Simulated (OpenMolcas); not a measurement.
**C2H7NSi (SMILES C=N[SiH2]C): a chain of runs**

We compute a single-point energy (HF/ANO-R0), then a single-point energy (CASSCF(2,2)/ANO-R1), then an energy scan (CASPT2(2,2)/ANO-R1), then the energy along one coordinate (SC-NEVPT2(2,2)/ANO-R1), then the energy along one coordinate (MC-PDFT[tPBE](2,2)/ANO-R1) of C2H7NSi. 

The calculation is run with OpenMolcas 26.06.

## Step 1: The molecule

The species is C2H7NSi (11 atoms), meant as a singlet with charge 0. SMILES: `C=N[SiH2]C`. The coordinates come from a PBE0-D4/def2-TZVP relaxation. This is one conformer, not always the lowest.

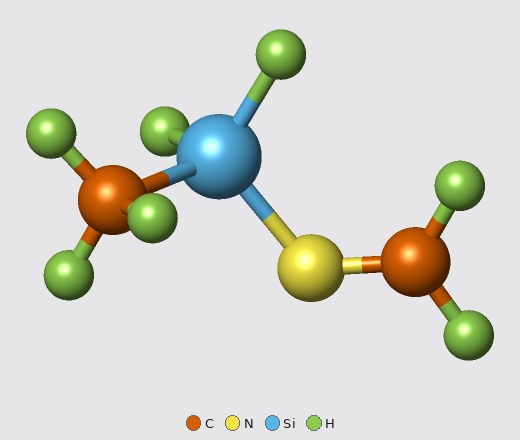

Viewed from a chosen angle; carbon orange, nitrogen yellow, silicon blue, hydrogen green.

## Step 2: The energy at HF/ANO-R0 (sfX2C) (run 1)

File mol.xyz:

```xyz
11

C     -0.763200     2.027200     0.389900
N     -0.749500     1.001600    -0.336400
Si    -0.379200    -0.602800     0.247400
C      1.068600    -1.271000    -0.713200
H     -0.997700     3.009000    -0.039500
H     -0.550300     2.023600     1.471900
H     -0.075100    -0.581600     1.713400
H     -1.590400    -1.434700     0.023400
H      0.849500    -1.270200    -1.783000
H      1.292800    -2.296000    -0.407900
H      1.959900    -0.662200    -0.545500
```

File step1.input:

```
&gateway
 coord = mol.xyz
 basis = ANO-R0
 group = NoSym

&seward

&scf
 prorbitals = 0

&localisation
 occupied
 freeze
 pipek-mezey

&localisation
 fileorb = $Project.LocOrb
 virtual
 pipek-mezey
```

The run is started by

```
$ export MOLCAS_MEM=1860
$ pymolcas step1.input > step1.log
```

Log, cut to the lines that bear on the results:

```text
--- Start Module: gateway ---
[...]
--- Stop Module: gateway /rc=_RC_ALL_IS_WELL_ ---
[...]
      Basis functions           31
[...]
       Convergence after  13 Iterations
[...]
::    Total SCF energy                               -423.0877424248
[...]
      Total spin, S                                     0.0000000000
[...]
      Total electronic charge=   40.000000
      Total            charge=   -0.000000
[...]
      Dipole Moment (debye):
      Origin of the operator (angstrom)=   -0.2265    0.0686   -0.0169
                   X=  8.4346E-01               Y=  3.5007E-01               Z= -6.7515E-01           Total=  1.1357E+00
      Quadrupole Moment (debye*angstrom):
[...]
--- Start Module: localisation ---
[...]
--- Stop Module: localisation /rc=_RC_ALL_IS_WELL_ ---
--- Start Module: localisation ---
[...]
--- Stop Module: localisation /rc=_RC_ALL_IS_WELL_ ---
[...]
```

It took 9 s on 1 thread of AMD EPYC 7R43 (Zen 3), shared host; peak memory 0.38 GiB.

## Step 3: A single-point energy at CASSCF(2,2)/ANO-R1 (sfX2C, RICD fitting) (run 2)

mol.xyz is that of step 2.

File step2.input:

```
>>> EXPORT MOLCAS_PRINT=2

&gateway
 coord
 mol.xyz
 basis
 ANO-R0
 group
 NoSym

&seward

&rasscf
 fileorb
 $CurrDir/step1.LocOrb
 alter
 1
 1 21 26
 spin
 1
 nactel
 2 0 0
 inactive
 19
 ras2
 2
 orblisting
 Nothing
>>> COPY $Project.RunFile RUNFIL1
>>> COPY $Project.RasOrb INPORB

&gateway
 coord
 mol.xyz
 basis
 ANO-R1
 group
 NoSym
 ricd

&seward
>>> COPY $Project.RunFile RUNFIL2

&expbas

&rasscf
 fileorb
 $Project.ExpOrb
 spin
 1
 nactel
 2 0 0
 inactive
 19
 ras2
 2
 orblisting
 Nothing
```

The run is started by

```
$ export MOLCAS_MEM=1860
$ pymolcas step2.input > step2.log
```

Log, cut to the lines that bear on the results:

```text
--- Start Module: gateway ---
[...]
      Basis functions           31
[...]
      Number of active orbitals                  2
[...]
      Spin quantum number                      0.0
[...]
      Active orbitals                            2
[...]
      Number of CSFs                             3
[...]
      Number of root(s) required                 1
[...]
      Convergence after 14 iterations
[...]
      printout of CI-coefficients larger than  0.05 for root  1
      energy=    -423.102037
      conf/sym  11     Coeff  Weight
             1  20   0.99427 0.98858
             3  02  -0.10687 0.01142
      Natural orbitals and occupation numbers for root  1
      sym 1:   1.977156   0.022844
      ************************************************************************************************************************
      *                                                    Final results                                                     *
[...]
::    RASSCF root number  1 Total energy:   -423.10203663
[...]
      Basis functions           95
[...]
      Convergence after 17 iterations
[...]
::    RASSCF root number  1 Total energy:   -423.92137359
[...]
      Total electronic charge=   40.000000
      Total            charge=   -0.000000
[...]
```

Run time: 25 s. Hardware: 1 thread of AMD EPYC 7R43 (Zen 3), shared host; peak memory 0.38 GiB.

## Step 4: An energy scan at CASPT2(2,2)/ANO-R1 (sfX2C, RICD fitting, ipea shift 0.25 Eh, pt2 variant SS) (run 3)

File step3.inp:

```
>>> EXPORT MOLCAS_PRINT=2
>>> COPY $CurrDir/step2.RasOrb $Project.RasOrb
>>> ForEach K in (1, 2, 3, 4, 5, 6, 7, 8, 9)

&GATEWAY
  Coord=$CurrDir/point$K.xyz
  Basis=ANO-R1
  Group=NoSym
  RICD

&SEWARD

&RASSCF
  FileOrb=$Project.RasOrb
  Spin=1
  Nactel=2 0 0
  Inactive=19
  Ras2=2
  OrbListing=Nothing

&CASPT2
  Imaginary=0.2
  Frozen=8
>>> EndDo
```

The run is started by

```
$ export MOLCAS_MEM=1860
$ pymolcas step3.inp > step3.log
```

Log:

```text
--- Start Module: gateway ---

                                              &GATEWAY

                       available to each process: 1.9 GB of memory, 1 thread

++    Symmetry information:
      ---------------------

                    Character Table for C1

                             E
                    a        1  x, y, xy, Rz, z, xz, Ry, yz, Rx, I
--

++    Basis set information:
      ----------------------

      Basis set label: C.ANO-R...3S2P1D.

      Electronic valence basis set:
      ------------------
      Associated Effective Charge   6.000000 au
      Associated Actual Charge      6.000000 au
      Nuclear Model: Finite nucleus - Gaussian distribution
        Gaussian exponent, Xi/bohr**(-2):  6.80775E+08

      Shell  nPrim  nBasis  Cartesian Spherical Contaminant
         s      12       3        X
         p       7       2        X
         d       3       1                 X

      Basis set label: N.ANO-R...3S2P1D.

      Electronic valence basis set:
      ------------------
      Associated Effective Charge   7.000000 au
      Associated Actual Charge      7.000000 au
      Nuclear Model: Finite nucleus - Gaussian distribution
        Gaussian exponent, Xi/bohr**(-2):  6.28656E+08

      Shell  nPrim  nBasis  Cartesian Spherical Contaminant
         s      13       3        X
         p       8       2        X
         d       4       1                 X

      Basis set label: SI.ANO-R...4S3P1D.

      Electronic valence basis set:
      ------------------
      Associated Effective Charge  14.000000 au
      Associated Actual Charge     14.000000 au
      Nuclear Model: Finite nucleus - Gaussian distribution
        Gaussian exponent, Xi/bohr**(-2):  4.34677E+08

      Shell  nPrim  nBasis  Cartesian Spherical Contaminant
         s      16       4        X
         p      11       3        X
         d       7       1                 X

      Basis set label: C.ANO-R...3S2P1D.

      Electronic valence basis set:
      ------------------
      Associated Effective Charge   6.000000 au
      Associated Actual Charge      6.000000 au
      Nuclear Model: Finite nucleus - Gaussian distribution
        Gaussian exponent, Xi/bohr**(-2):  6.80775E+08

      Shell  nPrim  nBasis  Cartesian Spherical Contaminant
         s      12       3        X
         p       7       2        X
         d       3       1                 X

      Basis set label: H.ANO-R...2S1P.

      Electronic valence basis set:
      ------------------
      Associated Effective Charge   1.000000 au
      Associated Actual Charge      1.000000 au
      Nuclear Model: Finite nucleus - Gaussian distribution
        Gaussian exponent, Xi/bohr**(-2):  2.12482E+09

      Shell  nPrim  nBasis  Cartesian Spherical Contaminant
         s       7       2        X
         p       4       1        X
--

++    Molecular structure info:
      -------------------------

                    ************************************************
                    **** Cartesian Coordinates / bohr, angstrom ****
                    ************************************************

     Center  Label                x              y              z                     x              y              z
        1      C1              -1.372140       3.527128       0.847321             -0.726105       1.866476       0.448383
        2      N2              -1.346250       1.589025      -0.525187             -0.712405       0.840876      -0.277917
        3      SI3             -0.716584      -1.139127       0.467518             -0.379200      -0.602800       0.247400
[... 7 lines of this table left out ...]
       11      H11              3.703674      -1.251377      -1.030846              1.959900      -0.662200      -0.545500

                    ***************************************
                    *    InterNuclear Distances / bohr    *
                    ***************************************

               1 C1            2 N2            3 SI3           4 C4            5 H5            6 H6
    1 C1       0.000000
    2 N2       2.375014        0.000000
    3 SI3      4.727361        2.970649        0.000000
    4 C4       7.174491        5.284977        3.517820        0.000000
[... 6 lines of this table left out ...]
   11 H11      7.219800        5.815953        4.668659        2.064197        8.695088        7.745929

               7 H7            8 H8            9 H9           10 H10          11 H11
    7 H7       0.000000
    8 H8       4.582348        0.000000
    9 H9       6.957136        5.745281        0.000000
   10 H10      5.766059        5.744488        3.348433        0.000000
   11 H11      5.747487        6.949732        3.345434        3.345007        0.000000

                    *******************************************
                    *    InterNuclear Distances / angstrom    *
                    *******************************************

               1 C1            2 N2            3 SI3           4 C4            5 H5            6 H6
    1 C1       0.000000
    2 N2       1.256803        0.000000
    3 SI3      2.501612        1.572000        0.000000
    4 C4       3.796577        2.796689        1.861550        0.000000
[... 6 lines of this table left out ...]
   11 H11      3.820553        3.077670        2.470548        1.092326        4.601242        4.098969

[... 169 lines left out ...]
      Convergence after 15 iterations
[... 12 lines left out ...]
      conf/sym  11     Coeff  Weight
[... 14 lines left out ...]
      RASSCF energy for state  1                   -423.89829062
[... 42 lines left out ...]
      Dipole Moment (debye):
[... 115 lines left out ...]
      Imaginary shift                            0.20
[... 49 lines left out ...]
      Total energy:            -424.4353615505
[... 313 lines left out ...]
                                         RASSCF iterations: Energy and convergence statistics
[... 21 lines left out ...]
      energy=    -423.921373
[... 11 lines left out ...]
++    Final optimization conditions:
[... 17 lines left out ...]
      Von Neumann Entropy (Root   1) =  0.06514
[... 102 lines left out ...]
 ###    WARNING: User changed nr of frozen orbitals.                         ###
[... 87 lines left out ...]
      Reference energy:        -423.9213734200
[... 246 lines left out ...]
      Nuclear repulsion energy =  154.65352518
[... 89 lines left out ...]
      printout of CI-coefficients larger than  0.05 for root  1
[... 9 lines left out ...]
      *                                                    Final results                                                     *
[... 19 lines left out ...]
::    RASSCF root number  1 Total energy:   -423.91352341
[... 91 lines left out ...]
      Spin density orbitals for root   1 are written to the SPDORB.1 file
[... 99 lines left out ...]
  FINAL CASPT2 RESULT:
[... 27 lines left out ...]
::    CASPT2 Root  1     Total energy:   -424.44822714
[... 308 lines left out ...]
      Note: transformation to natural orbitals
[... 8 lines left out ...]
      Natural orbitals and occupation numbers for root  1
[... 20 lines left out ...]
      Final state energy(ies):
[... 93 lines left out ...]
      Natural orbitals for root   1 are written to the RASORB.1 file
[... 72 lines left out ...]
 Compute H0 matrices for state    1
[... 35 lines left out ...]
      Reference weight:           0.83543
[... 320 lines left out ...]
      Convergence after 16 iterations
[... 12 lines left out ...]
      conf/sym  11     Coeff  Weight
[... 14 lines left out ...]
      RASSCF energy for state  1                   -423.84144182
[... 42 lines left out ...]
      Dipole Moment (debye):
[... 115 lines left out ...]
      Imaginary shift                            0.20
[... 50 lines left out ...]
      Total energy:            -424.3722736723
[... 317 lines left out ...]
                                         RASSCF iterations: Energy and convergence statistics
[... 21 lines left out ...]
      energy=    -423.814212
[... 11 lines left out ...]
++    Final optimization conditions:
[... 17 lines left out ...]
      Von Neumann Entropy (Root   1) =  0.71674
[... 102 lines left out ...]
 ###    WARNING: User changed nr of frozen orbitals.                         ###
[... 87 lines left out ...]
      Reference energy:        -423.8142120167
[... 251 lines left out ...]
      Nuclear repulsion energy =  129.02575973
[... 89 lines left out ...]
      printout of CI-coefficients larger than  0.05 for root  1
[... 9 lines left out ...]
      *                                                    Final results                                                     *
[... 19 lines left out ...]
::    RASSCF root number  1 Total energy:   -423.80526795
[... 91 lines left out ...]
      Spin density orbitals for root   1 are written to the SPDORB.1 file
[... 96 lines left out ...]
  FINAL CASPT2 RESULT:
[... 32 lines left out ...]
::    CASPT2 Root  1     Total energy:   -424.32692916
[... 308 lines left out ...]
      Note: transformation to natural orbitals
[... 8 lines left out ...]
      Natural orbitals and occupation numbers for root  1
[... 20 lines left out ...]
      Final state energy(ies):
[... 93 lines left out ...]
      Natural orbitals for root   1 are written to the RASORB.1 file
[... 72 lines left out ...]
 Compute H0 matrices for state    1
[... 32 lines left out ...]
      Reference weight:           0.83667
[... 325 lines left out ...]
      Convergence after 10 iterations
[... 12 lines left out ...]
      conf/sym  11     Coeff  Weight
[... 14 lines left out ...]
      RASSCF energy for state  1                   -423.80313892
[... 42 lines left out ...]
      Dipole Moment (debye):
[... 43 lines left out ...]
        C1           H6             0.787  |   SI3          H8             0.775
      -------------------------------------------------------------------------------------
      NBO located      6.267 electrons involved in    4 bonds.
      NBO located      0.982 non-bonded electrons on atom C1
      NBO located      0.999 non-bonded electrons on atom N2
      NBO located      0.981 non-bonded electrons on atom SI3
      NBO located      0.999 non-bonded electrons on atom SI3
      NBO located      1.000 non-bonded electrons on atom SI3
      NBO located      1.000 non-bonded electrons on atom SI3
      NBO located      0.991 non-bonded electrons on atom SI3
      NBO located      0.997 non-bonded electrons on atom C4
      The remaining    9.473 electrons are to be considered as diffuse
--

--

      Average orbitals are written to the RASORB file
      Natural orbitals for root   1 are written to the RASORB.1 file
      Spin density orbitals for root   1 are written to the SPDORB.1 file

--- Stop Module: rasscf /rc=_RC_ALL_IS_WELL_ ---
--- Module rasscf spent 5 seconds ---

--- Start Module: caspt2 ---

                                              &CASPT2

                       available to each process: 1.9 GB of memory, 1 thread

 ###############################################################################
 ###    WARNING: User changed nr of frozen orbitals.                         ###
 ###############################################################################

++    Wave function specifications:
      -----------------------------

      Number of closed shell electrons          22
      Number of electrons in active shells       2
      Max number of holes in RAS1 space          0
      Max number of electrons in RAS3 space      0
      Number of inactive orbitals               11
      Number of active orbitals                  2
      Number of secondary orbitals              74
      Spin quantum number                      0.0
      State symmetry                             1
      Number of CSFs                             3
      Number of CASSCF root(s) available         1
      CASPT2 state passed to geometry opt.       1
      A file JOBMIX will be created
      This is a CASSCF or RASSCF reference function
--

++    Orbital specifications:
      -----------------------

      Symmetry species                           1
                                                 a
      Frozen orbitals                            8
      Inactive orbitals                         11
      Active orbitals                            2
      Secondary orbitals                        74
      Deleted orbitals                           0
      Number of basis functions                 95
--

++    CASPT2 specifications:
      ----------------------

      Type of calculation                        SS-CASPT2
      Fock operator                              state-specific
      IPEA shift                                 0.25
      Real shift                                 0.00
      Imaginary shift                            0.20
      The input orbitals will be transformed to quasi-canonical
--

--------------------------------------------------------------------------------
 Estimated memory requirements:
  POLY3 :                   250070
  RHS:                      646576
  SIGMA :                   616300
  PRPCTL:                        0
 Available workspace:    232483962

++ CASPT2 computation for group   1

********************************************************************************
 Multi-State initialization phase begins for group   1
--------------------------------------------------------------------------------
********************************************************************************
 Compute H0 matrices for state    1
--------------------------------------------------------------------------------
--------------------------------------------------------------------------------
 H0 matrices have been computed.

********************************************************************************
  CASPT2 EQUATION SOLUTION
--------------------------------------------------------------------------------

  Total nr of CASPT2 parameters:
   Before reduction:      488556
   After  reduction:      476352

 Variance of |WF0>:       1.5978830329

 The contributions to the second order correlation energy in atomic units.
-----------------------------------------------------------------------------------------------------------------------------
  IT.      VJTU        VJTI        ATVX        AIVX        VJAI        BVAT        BJAT        BJAI        TOTAL       RNORM
-----------------------------------------------------------------------------------------------------------------------------
   1    -0.000000   -0.000003    0.000000   -0.011574   -0.020250   -0.000012   -0.057724   -0.425558   -0.515122    0.001539
   2    -0.000000   -0.000003    0.000000   -0.011638   -0.020256   -0.000012   -0.057777   -0.425583   -0.515269    0.000184
   3    -0.000000   -0.000003    0.000000   -0.011640   -0.020256   -0.000012   -0.057778   -0.425582   -0.515271    0.000017
   4    -0.000000   -0.000003    0.000000   -0.011640   -0.020256   -0.000012   -0.057777   -0.425582   -0.515268    0.000001
-----------------------------------------------------------------------------------------------------------------------------

  FINAL CASPT2 RESULT:

      Reference energy:        -423.8031389183
      E2 (Non-variational):      -0.5152684984
      Shift correction:          -0.0034574581
      E2 (Variational):          -0.5187259565
      Total energy:            -424.3218648748
      Residual norm:              0.0000000940
      Reference weight:           0.83715

      Contributions to the CASPT2 correlation energy
      Active & Virtual Only:         -0.0000115505
      One Inactive Excited:          -0.0694163704
      Two Inactive Excited:          -0.4458405775

++ Denominators, etc.
--------------------------------------------------------------------------------------------------------------
 Report on small energy denominators, large coefficients, and large energy contributions.
CASE  SYMM ACTIVE-MIX  NON-ACTIVE INDICES          DENOMINATOR     RHS VALUE       COEFFICIENT     CONTRIBUTION
VJAIM    1  Mu1.0001  Se1.024 In1.018 In1.013       1.22362593      0.04759443     -0.03794066     -0.00180576
BJATM    1  Mu1.0002  In1.018 Se1.042 Se1.024       1.59906760      0.05968034     -0.03723581     -0.00222225
BJAIP    1  Se1.039 In1.011 Se1.042 In1.013         2.74287599      0.07481834     -0.02739498     -0.00204965
[... 8 lines of this table left out ...]
BJAIM    1  Se1.024 In1.016 Se1.057 In1.018         2.37564198      0.07187151     -0.03004079     -0.00215908
--

   (Skipping property calculation,
    use PROP keyword to activate)
--

  Total CASPT2 energies:
::    CASPT2 Root  1     Total energy:   -424.32186487

  A NEW JOBIPH FILE NAMED 'JOBMIX' IS PREPARED.
********************************************************************************
--- Stop Module: caspt2 /rc=_RC_ALL_IS_WELL_ ---
--- Module caspt2 spent 1 second ---

>>> END FOREACH

.##################.
.# Happy landing! #.
.##################.

    Timing: Wall=139.13 User=127.24 System=10.87
```

Run time: 2.3 min. Hardware: 1 thread of AMD EPYC 7R43 (Zen 3), shared host; peak memory 0.086 GiB.

The scan, from its lowest point:

```
Si3–N2 (Å)  energy (kJ/mol)
     1.572             57.3
     1.747              0.0
     1.922             23.5
     2.184            109.2
     2.533            222.9
     2.970            306.9
     3.494            342.0
     4.193            352.2
     5.241            355.3
```

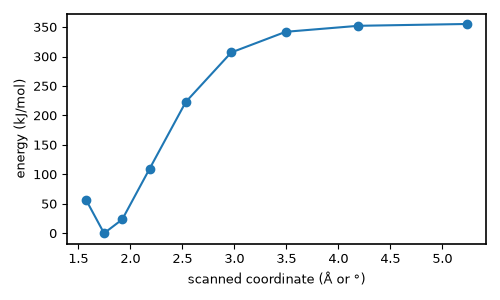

Energy along the scan.

[end of part 1 of 3]
